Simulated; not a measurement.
## Run report: CH$_{9}$PSn, geometry relaxation

CH$_{9}$PSn, computed with RKS BHLYP/def2-SVP.

The input holds or restrains some coordinates. It belongs to a series of runs on one base structure; here: pulled along the bonds that form and break, towards end A.

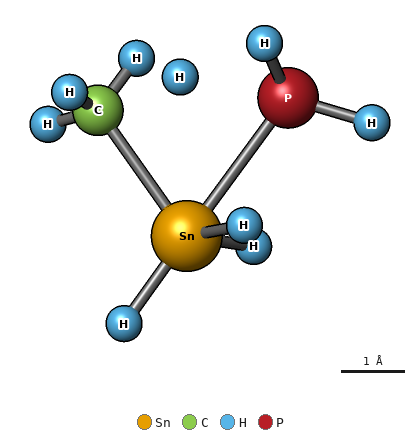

Figure 1. The starting structure (ball-and-stick view, seen at a tilt). Sticks mark near contacts. Bond lengths as drawn: C–H 1.11 Å, C–Sn 2.50 Å, H–P 1.42 Å, H–Sn 1.74 Å and P–Sn 2.76 Å.

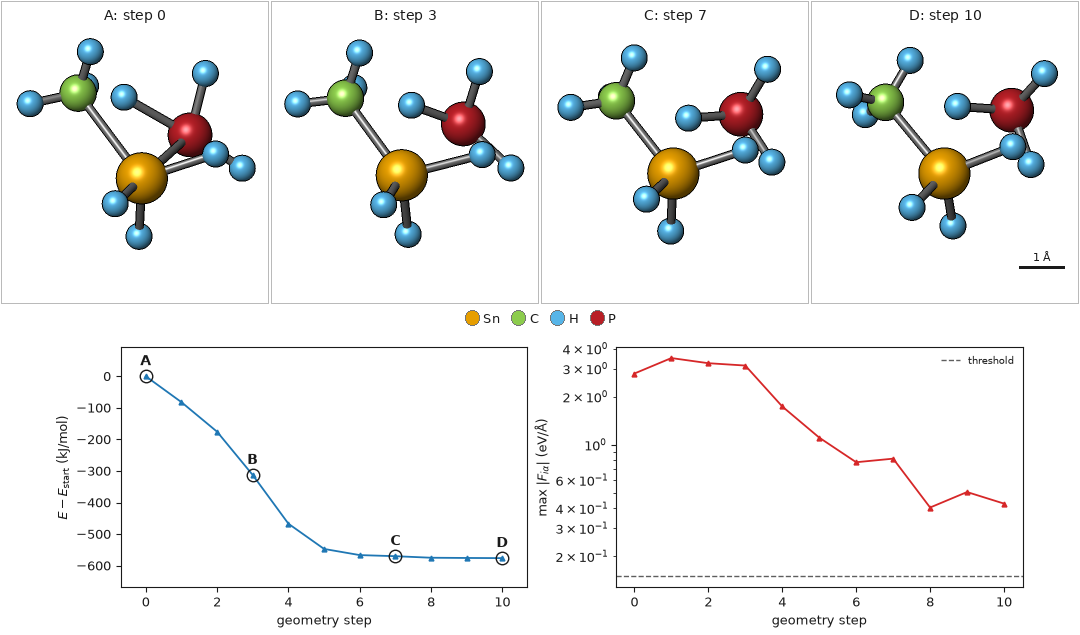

Figure 2. Frames of the restrained relaxation (ball-and-stick view, seen at a tilt) above the curves, on which the letters mark them (the first geometry is step 0 here and step 1 in the log).

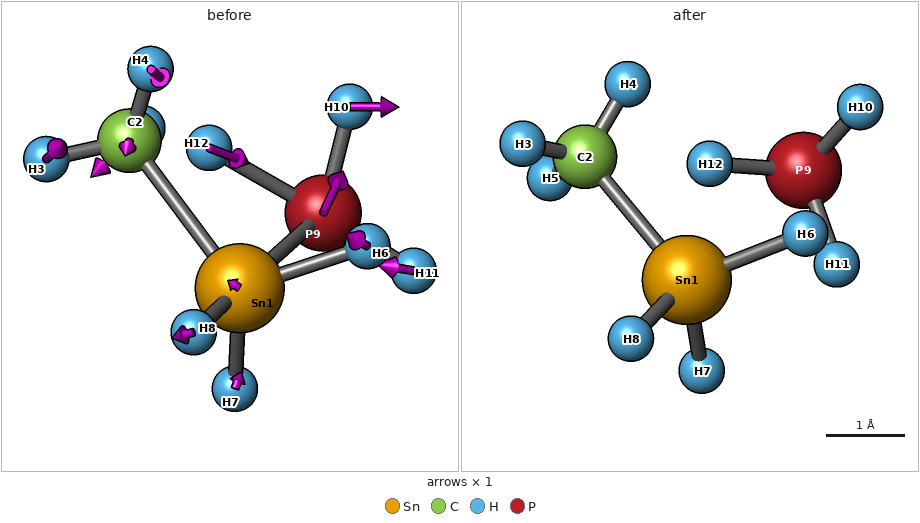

Figure 3. Before (left) and after (right) the restrained relaxation, at one scale (ball-and-stick view, seen at a tilt). The pink arrows give the displacements, at true length. Over 10 geometry steps the energy falls by 576.2 kJ/mol. Largest force component: 2.8 eV/Å at the start, 0.43 eV/Å at the end. H5 moves most after the best rigid fit: 0.98 Å. Largest moves by element: H 0.98 Å, P 0.91 Å, C 0.28 Å, Sn 0.20 Å. Among the contacts that change: Sn1–P9 2.760 → 3.675 Å, P9–H12 1.782 → 1.417 Å, Sn1–C2 2.500 → 2.153 Å, Sn1–H6 1.740 → 1.705 Å. Bonds break: Sn1–P9 (2.76 → 3.67 Å). Among the angles that change: H11–P9–H12 174.4° → 95.3°, H10–P9–H12 73.1° → 94.2°, H10–P9–H11 109.4° → 94.2°. (Atoms are counted from 1 in the order of the input.)

The input and output of the run follow.

The input
```yaml
crystal:
  periodic: [false, false, false]
  atoms:
    - { symbol: Sn, position_ang: [0.0, 0.0, 0.0] }
    - { symbol: C, position_ang: [0.0, 0.0, 2.5] }
    - { symbol: H, position_ang: [-0.9996, -0.3092, 2.8705] }
    - { symbol: H, position_ang: [0.7676, -0.7111, 2.8705] }
    - { symbol: H, position_ang: [0.232, 1.0203, 2.8705] }
    - { symbol: H, position_ang: [1.6408, 0.0, -0.5794] }
    - { symbol: H, position_ang: [-0.8195, 1.4198, -0.5794] }
    - { symbol: H, position_ang: [-0.8195, -1.4198, -0.5794] }
    - { symbol: P, position_ang: [1.4475, 2.1829, 0.8703] }
    - { symbol: H, position_ang: [2.5398, 1.7418, 1.6632] }
    - { symbol: H, position_ang: [1.9378, 2.9039, -0.2505] }
    - { symbol: H, position_ang: [0.7697, 1.1607, 2.1634] }
basis:
  gaussian: { orbitals: def2-SVP }
hamiltonian:
  xc: { name: BHLYP }
relax:
  f_tol: 0.15
  max_steps: 25
  restrain:
    - { distance: [0, 8], at: 3.66, k: 30.0 }
    - { distance: [11, 1], at: 2.31, k: 30.0 }
    - { distance: [0, 1], at: 2.15, k: 30.0 }
    - { distance: [11, 8], at: 1.42, k: 30.0 }
```

Launched with:
```bash
dft run input.yaml --threads 2 --pin off --max-ram 3072MiB --backend cpu --events-out ev --progress --plain --runs-dir out
```

The program's output
```
The last accepted step is kept in [file] (removed where the run ends without a failure and the disk answers)
Engine: dft, aarch64-unknown-linux-gnu
Functional definition: BHLYP
  parameter a = 0.5
  exchange = (1 - a)*b88_x + a*exact_x
  correlation = lyp_c
1205 factors; integrals over basis functions are off by at most 3.1e-4 eV
mean field evaluation 1: about -16287.5517 eV, gradient 2.9e1 eV
mean field evaluation 2: about -16287.9867 eV, gradient 2.6e1 eV
mean field evaluation 4: about -16289.8008 eV, gradient 1.2e0 eV
mean field evaluation 8: about -16289.8553 eV, gradient 1.9e-2 eV
mean field evaluation 16: about -16289.8553 eV, gradient 8.4e-5 eV
mean field -16289.85532590 eV, -598.6411415664 hartree, gradient 8.4e-5 eV, S^2 0.000000; 0 other end points of the search recorded, 0 dependent functions left out
the calculation of the forces begins
reference -16289.85551468 eV, -598.6411485039 hartree; 26, 26 occupied and 77, 77 virtual orbitals, 1205 factors
relax step   1: F+E_penalty+E_count = -16289.85532590 eV  Δ(F+E_penalty+E_count) = +0.000e0 eV  max|allowed force component| = 2.791e0 eV/Å  E_restraint = 27.49700342 eV  max|allowed force component, restraints' pulls added| = 2.830e1 eV/Å  Δτ_max = 0.0000 Å  (27 SCF iters, accepted)
  distance Sn 0 - P 8 = 2.7600 Å
  distance H 11 - C 1 = 1.4328 Å
  distance Sn 0 - C 1 = 2.5000 Å
  distance H 11 - P 8 = 1.7822 Å
these checks for a lower state are left out or cut short: starts, cluster_reference, orbital_swaps, neighbouring_geometries, increment
1205 factors; integrals over basis functions are off by at most 7.3e-4 eV
mean field -16290.70567951 eV, -598.6723914850 hartree, gradient 9.2e-6 eV, S^2 0.000000; 0 other end points of the search recorded, 0 dependent functions left out
[... from here on the field's lines of each further geometry are left out, up to the last ...]
relax step   2: F+E_penalty+E_count = -16290.70567951 eV  Δ(F+E_penalty+E_count) = -8.504e-1 eV  max|allowed force component| = 3.488e0 eV/Å  E_restraint = 12.37430598 eV  max|allowed force component, restraints' pulls added| = 1.989e1 eV/Å  Δτ_max = 0.1949 Å  (37 SCF iters, accepted)
relax step   3: F+E_penalty+E_count = -16291.67654445 eV  Δ(F+E_penalty+E_count) = -9.709e-1 eV  max|allowed force component| = 3.238e0 eV/Å  E_restraint = 4.05468691 eV  max|allowed force component, restraints' pulls added| = 1.042e1 eV/Å  Δτ_max = 0.1948 Å  (31 SCF iters, accepted)
relax step   4: F+E_penalty+E_count = -16293.09871148 eV  Δ(F+E_penalty+E_count) = -1.422e0 eV  max|allowed force component| = 3.131e0 eV/Å  E_restraint = 0.91160273 eV  max|allowed force component, restraints' pulls added| = 6.269e0 eV/Å  Δτ_max = 0.1950 Å  (28 SCF iters, accepted)
relax step   5: F+E_penalty+E_count = -16294.69671882 eV  Δ(F+E_penalty+E_count) = -1.598e0 eV  max|allowed force component| = 1.736e0 eV/Å  E_restraint = 0.09576464 eV  max|allowed force component, restraints' pulls added| = 2.481e0 eV/Å  Δτ_max = 0.1948 Å  (27 SCF iters, accepted)
relax step   6: F+E_penalty+E_count = -16295.52551368 eV  Δ(F+E_penalty+E_count) = -8.288e-1 eV  max|allowed force component| = 1.108e0 eV/Å  E_restraint = 0.01657029 eV  max|allowed force component, restraints' pulls added| = 1.499e0 eV/Å  Δτ_max = 0.1948 Å  (28 SCF iters, accepted)
relax step   7: F+E_penalty+E_count = -16295.72753370 eV  Δ(F+E_penalty+E_count) = -2.020e-1 eV  max|allowed force component| = 7.768e-1 eV/Å  E_restraint = 0.00771271 eV  max|allowed force component, restraints' pulls added| = 5.207e-1 eV/Å  Δτ_max = 0.1924 Å  (27 SCF iters, accepted)
relax step   8: F+E_penalty+E_count = -16295.76382317 eV  Δ(F+E_penalty+E_count) = -3.629e-2 eV  max|allowed force component| = 8.179e-1 eV/Å  E_restraint = 0.00641671 eV  max|allowed force component, restraints' pulls added| = 5.637e-1 eV/Å  Δτ_max = 0.1948 Å  (26 SCF iters, accepted)
relax step   9: F+E_penalty+E_count = -16295.81426098 eV  Δ(F+E_penalty+E_count) = -5.044e-2 eV  max|allowed force component| = 4.044e-1 eV/Å  E_restraint = 0.00723630 eV  max|allowed force component, restraints' pulls added| = 1.375e-1 eV/Å  Δτ_max = 0.2000 Å  (25 SCF iters, accepted)
relax step  10: F+E_penalty+E_count = -16295.82192488 eV  Δ(F+E_penalty+E_count) = -7.664e-3 eV  max|allowed force component| = 5.055e-1 eV/Å  E_restraint = 0.00745970 eV  max|allowed force component, restraints' pulls added| = 4.659e-1 eV/Å  Δτ_max = 0.1946 Å  (26 SCF iters, accepted)
the calculation of the forces begins
reference -16295.82722318 eV, -598.8606047436 hartree; 26, 26 occupied and 77, 77 virtual orbitals, 1205 factors
relax step  11: F+E_penalty+E_count = -16295.82703178 eV  Δ(F+E_penalty+E_count) = -5.107e-3 eV  max|allowed force component| = 4.279e-1 eV/Å  E_restraint = 0.00543401 eV  max|allowed force component, restraints' pulls added| = 1.185e-1 eV/Å  Δτ_max = 0.1999 Å  (25 SCF iters, accepted)
  distance Sn 0 - P 8 = 3.6748 Å
  distance H 11 - C 1 = 2.3213 Å
  distance Sn 0 - C 1 = 2.1528 Å
  distance H 11 - P 8 = 1.4171 Å
1205 factors; integrals over basis functions are off by at most 4.3e-4 eV
mean field evaluation 96: about -16295.8259 eV, gradient 5.7e-1 eV
mean field -16295.82703178 eV, -598.8605977096 hartree, gradient 9.4e-6 eV, S^2 0.000000; 1 other end points of the search recorded, 0 dependent functions left out
the calculation of the forces begins
reference -16295.82722318 eV, -598.8606047436 hartree; 26, 26 occupied and 77, 77 virtual orbitals, 1205 factors
Total energy: -16295.82722318 eV, -598.8606047436 hartree
Atom 0 at    -0.064170    -0.082090     0.169313 Å, force    -0.291999    -0.427881    -0.212551 eV/Å
Atom 1 at    -0.167340    -0.132270     2.319011 Å, force    -0.112933    -0.199946     0.213420 eV/Å
Atom 2 at    -0.707984    -1.015159     2.672062 Å, force    -0.005568     0.030447    -0.118509 eV/Å
Atom 3 at     0.832982    -0.149288     2.755137 Å, force    -0.039839     0.007044    -0.012191 eV/Å
Atom 4 at    -0.694248     0.757257     2.667123 Å, force     0.000351    -0.014820     0.082602 eV/Å
Atom 5 at     1.516565    -0.390468    -0.391372 Å, force     0.013560     0.014007    -0.000181 eV/Å
Atom 6 at    -0.612709     1.417615    -0.438487 Å, force    -0.031275    -0.071526     0.001966 eV/Å
Atom 7 at    -1.090050    -1.321518    -0.427181 Å, force     0.011547     0.034896    -0.038790 eV/Å
Atom 8 at     1.975486     2.736997     1.351138 Å, force     0.196172     0.270348     0.172580 eV/Å
Atom 9 at     3.049968     1.818651     1.273894 Å, force     0.014978    -0.008779     0.013358 eV/Å
Atom 10 at     1.595798     2.565645     0.002270 Å, force     0.000932     0.016840    -0.001032 eV/Å
Atom 11 at     1.062301     1.783927     1.866792 Å, force     0.244074     0.349370    -0.100674 eV/Å
Dipole moment:     0.011272    -0.107614     0.093715 e Å
```

Trajectory as extended XYZ (Å, eV, eV/Å), 11 frames, from step=1 to step=11
```
12
Properties=species:S:1:pos:R:3:forces:R:3 step=1 energy=-16289.85533
Sn    0.0000    0.0000    0.0000    1.0239   0.4264   0.1777
C     0.0000    0.0000    2.5000    0.4335  -2.7667  -1.8912
H    -0.9996   -0.3092    2.8705    0.4704   0.9986  -0.0240
H     0.7676   -0.7111    2.8705   -0.4119   0.6184  -0.1441
H     0.2320    1.0203    2.8705   -1.2808   0.5158   2.7405
H     1.6408    0.0000   -0.5794   -0.6597  -1.1838  -0.3358
H    -0.8195    1.4198   -0.5794   -0.2837  -0.5491   0.1200
H    -0.8195   -1.4198   -0.5794   -0.2245  -0.1063   0.4748
P     1.4475    2.1829    0.8703    0.5604   1.2406   1.9370
H     2.5398    1.7418    1.6632    0.7834   0.3026  -0.7944
H     1.9378    2.9039   -0.2505   -0.0095  -0.2500   0.5301
H     0.7697    1.1607    2.1634   -0.4016   0.7535  -2.7906
12
Properties=species:S:1:pos:R:3:forces:R:3 step=2 energy=-16290.70568
Sn   -0.0780   -0.1281    0.0260    1.9159   2.4815   1.0743
C    -0.0489   -0.0937    2.4425    1.1981   0.7614  -0.7759
H    -1.0096   -0.3102    2.8759   -0.4988  -0.1770   0.3654
H     0.7615   -0.7135    2.8693   -0.5466  -0.0567  -0.3293
H     0.2218    0.9969    2.8661   -1.2467  -1.8826   0.0761
H     1.6282   -0.0135   -0.5810   -1.3470  -0.7675   0.3303
H    -0.8208    1.4090   -0.5762    0.1745  -1.1507   0.5280
H    -0.8268   -1.4292   -0.5773   -0.9496  -1.4133  -0.3670
P     1.5132    2.3128    0.9782    0.2417   1.7434   2.9256
H     2.5625    1.7413    1.6647    1.7293   0.3435  -0.4775
H     1.9403    2.9039   -0.2449   -0.3884  -1.2258   0.1378
H     0.8532    1.3138    2.0763   -0.2824   1.3438  -3.4877
12
Properties=species:S:1:pos:R:3:forces:R:3 step=3 energy=-16291.67654
Sn   -0.1223   -0.2001    0.0713    2.1192   3.2383   1.0475
C    -0.0995   -0.1775    2.3971    2.4176   2.9021   0.2611
H    -1.0256   -0.3228    2.8848   -1.2038  -0.8328   0.4793
H     0.7526   -0.7194    2.8629   -0.8244  -0.4162  -0.5353
H     0.2047    0.9545    2.8467   -1.4125  -2.9463  -1.0923
H     1.6066   -0.0187   -0.5706   -1.5118  -0.6335   0.5942
H    -0.8148    1.3906   -0.5659    0.2718  -1.3807   0.6736
H    -0.8421   -1.4529   -0.5871   -1.0900  -1.7587  -0.6981
P     1.5786    2.4413    1.0766    0.4665   2.9657   2.7124
H     2.5928    1.7459    1.6604    2.1793   0.0726  -0.4073
H     1.9319    2.8787   -0.2480   -0.6548  -1.8679   0.1031
H     0.9337    1.4696    1.9916   -0.7571   0.6575  -3.1382
12
Properties=species:S:1:pos:R:3:forces:R:3 step=4 energy=-16293.09871
Sn   -0.1386   -0.2251    0.1217    1.7191   2.7401   0.2478
C    -0.1176   -0.2105    2.3710    1.9304   3.1307   1.0773
H    -1.0461   -0.3448    2.8868   -0.7450  -0.8828   0.1040
H     0.7363   -0.7330    2.8492   -0.7534  -0.5834  -0.5462
H     0.1761    0.8953    2.8191   -1.2029  -2.6827  -1.3836
H     1.5737   -0.0306   -0.5544   -1.3811  -0.5456   0.7017
H    -0.8084    1.3593   -0.5498    0.2247  -1.3301   0.7198
H    -0.8593   -1.4814   -0.5994   -0.7482  -1.2235  -0.4439
P     1.6534    2.5959    1.1690    0.9945   2.6167   1.7796
H     2.6365    1.7501    1.6464    1.7452   0.1672  -0.5377
H     1.9154    2.8327   -0.2490   -0.7497  -1.7700   0.6396
H     0.9752    1.5811    1.9092   -1.0336   0.3634  -2.3586
12
Properties=species:S:1:pos:R:3:forces:R:3 step=5 energy=-16294.69672
Sn   -0.1149   -0.1889    0.1667    0.6100   1.0389  -0.4819
C    -0.1206   -0.2059    2.3653    0.9414   1.7356   0.9964
H    -1.0623   -0.3830    2.8751   -0.2835  -0.7046  -0.2384
H     0.7098   -0.7665    2.8252   -0.5012  -0.5204  -0.4273
H     0.1378    0.8264    2.7717   -0.6051  -1.1568  -0.7964
H     1.5214   -0.0564   -0.5199   -0.7110  -0.3467   0.5439
H    -0.8049    1.3049   -0.5151    0.0649  -0.7503   0.5461
H    -0.8675   -1.4931   -0.5932   -0.2145  -0.3306   0.0811
P     1.7477    2.7431    1.2550    0.8836   0.6969   0.5097
H     2.7055    1.7675    1.6158    0.9931   0.4840  -0.5010
H     1.8814    2.7596   -0.2213   -0.5530  -0.9910   1.3002
H     0.9633    1.6816    1.7945   -0.6247   0.8451  -1.5325
12
Properties=species:S:1:pos:R:3:forces:R:3 step=6 energy=-16295.52551
Sn   -0.0875   -0.1382    0.1904   -0.0752  -0.1883  -0.4582
C    -0.1120   -0.1853    2.3602   -0.0011   0.0296   0.6000
H    -1.0734   -0.4458    2.8184    0.0714  -0.3251  -0.3571
H     0.6818   -0.8150    2.7838   -0.2476  -0.2029  -0.2906
H     0.1067    0.8058    2.7533   -0.1249   0.0438  -0.0620
H     1.5020   -0.0933   -0.4634   -0.0800  -0.1489   0.2256
H    -0.8248    1.2732   -0.4593   -0.0906  -0.1127   0.2230
H    -0.8650   -1.4827   -0.5427   -0.0279  -0.0113   0.2109
P     1.8319    2.7950    1.3052    0.1218  -0.2670  -0.1585
H     2.8251    1.8103    1.5743    0.2436   0.3503  -0.2996
H     1.8400    2.6833   -0.1551   -0.1139  -0.2758   1.0693
H     0.8721    1.7820    1.6546    0.3243   1.1082  -0.7027
12
Properties=species:S:1:pos:R:3:forces:R:3 step=7 energy=-16295.72753
Sn   -0.0673   -0.1019    0.1769   -0.1641  -0.1956  -0.1554
C    -0.1089   -0.1456    2.3311   -0.6491  -0.4061   0.7768
H    -1.0838   -0.5608    2.6644    0.5207   0.1304  -0.1981
H     0.6804   -0.8113    2.6979   -0.0791   0.0116  -0.0588
H     0.0154    0.8203    2.8440   -0.1061  -0.3292  -0.3524
H     1.5501   -0.1486   -0.3832   -0.1341  -0.0009  -0.0240
H    -0.8878    1.2960   -0.3782    0.0745  -0.0838  -0.0489
H    -0.8833   -1.4852   -0.4331    0.0234   0.0463   0.0715
P     1.8720    2.8007    1.3085    0.0971   0.0050  -0.2216
H     2.9226    1.8624    1.5031   -0.0693   0.0929  -0.0197
H     1.8352    2.6174   -0.1138   -0.0296   0.0429   0.4405
H     0.8519    1.8459    1.6020    0.5157   0.6865  -0.2100
12
Properties=species:S:1:pos:R:3:forces:R:3 step=8 energy=-16295.76382
Sn   -0.0837   -0.0803    0.1780   -0.2461  -0.3482  -0.1550
C    -0.1366   -0.1417    2.3299   -0.3943  -0.4451   0.8179
H    -1.0390   -0.7090    2.6524    0.5637   0.3215  -0.2011
H     0.7533   -0.6798    2.7082   -0.3680   0.2506  -0.1560
H    -0.1736    0.8531    2.8097   -0.0476  -0.5216  -0.2762
H     1.5176   -0.1369   -0.4044   -0.0223  -0.0082  -0.0248
H    -0.8947    1.3037   -0.4068    0.0304   0.0014  -0.0233
H    -0.9033   -1.4716   -0.3969   -0.0103   0.0053  -0.0123
P     1.9128    2.7802    1.3122    0.1414   0.1942   0.0695
H     2.9882    1.8719    1.4820   -0.0150   0.0279  -0.0137
H     1.8306    2.5848   -0.0908   -0.0244   0.0034   0.1226
H     0.9251    1.8149    1.6464    0.3926   0.5187  -0.1477
12
Properties=species:S:1:pos:R:3:forces:R:3 step=9 energy=-16295.81426
Sn   -0.0769   -0.0850    0.1715   -0.2437  -0.2852  -0.1346
C    -0.1543   -0.1279    2.3213   -0.1714  -0.3513   0.2226
H    -0.9428   -0.8179    2.6370    0.0576   0.0332  -0.0019
H     0.7982   -0.4876    2.7182   -0.0326   0.0238   0.0055
H    -0.3630    0.8542    2.7457   -0.0743  -0.0533  -0.0175
H     1.5255   -0.1814   -0.3929    0.0294  -0.0442  -0.0374
H    -0.8100    1.3375   -0.4143   -0.0287   0.0194  -0.0518
H    -0.9444   -1.4374   -0.4181   -0.0130  -0.0117  -0.0323
P     1.9521    2.7570    1.3207    0.1475   0.2224   0.1278
H     3.0257    1.8347    1.3863   -0.0051   0.0136  -0.0072
H     1.6927    2.5196   -0.0500    0.0097   0.0287   0.0519
H     0.9939    1.8235    1.7945    0.3249   0.4044  -0.1251
12
Properties=species:S:1:pos:R:3:forces:R:3 step=10 energy=-16295.82193
Sn   -0.0837   -0.0713    0.1791   -0.2239  -0.3169  -0.2535
C    -0.1767   -0.1211    2.3304   -0.1262  -0.1987   0.5055
H    -0.8596   -0.9332    2.6338    0.2636   0.2930  -0.0410
H     0.8265   -0.3206    2.7491   -0.4659   0.0749  -0.1417
H    -0.5563    0.8329    2.7382    0.1426  -0.4565  -0.1721
H     1.5178   -0.2227   -0.3908   -0.0195   0.0094   0.0116
H    -0.8018    1.3528   -0.4342    0.0329  -0.0044   0.0087
H    -0.9664   -1.4026   -0.4378   -0.0353  -0.0264   0.0059
P     1.9878    2.7371    1.3272    0.1565   0.2241   0.1864
H     3.0770    1.8302    1.3290   -0.0212   0.0165  -0.0205
H     1.6675    2.5252   -0.0332    0.0119   0.0060   0.0244
H     1.0645    1.7825    1.8289    0.2844   0.3789  -0.1137
12
Properties=species:S:1:pos:R:3:forces:R:3 step=11 energy=-16295.82703
Sn   -0.0642   -0.0821    0.1693   -0.2920  -0.4279  -0.2126
C    -0.1673   -0.1323    2.3190   -0.1129  -0.1999   0.2134
H    -0.7080   -1.0152    2.6721   -0.0056   0.0304  -0.1185
H     0.8330   -0.1493    2.7551   -0.0398   0.0070  -0.0122
H    -0.6942    0.7573    2.6671    0.0004  -0.0148   0.0826
H     1.5166   -0.3905   -0.3914    0.0136   0.0140  -0.0002
H    -0.6127    1.4176   -0.4385   -0.0313  -0.0715   0.0020
H    -1.0900   -1.3215   -0.4272    0.0115   0.0349  -0.0388
P     1.9755    2.7370    1.3511    0.1962   0.2703   0.1726
H     3.0500    1.8187    1.2739    0.0150  -0.0088   0.0134
H     1.5958    2.5656    0.0023    0.0009   0.0168  -0.0010
H     1.0623    1.7839    1.8668    0.2441   0.3494  -0.1007
```

Key numbers

```tsv
quantity	value
outcome	converged under the restraints of the input
total energy	−16295.8272 eV
mean-field energy	−16295.8272 eV
largest force (length of the vector) at the end, held atoms and coordinates included	0.560 eV/Å
hardware	2 threads of Arm Neoverse V1, 24 GiB of memory available, shared host
wall time	38 s (CPU time 72 s)
peak memory	0.22 GiB
```
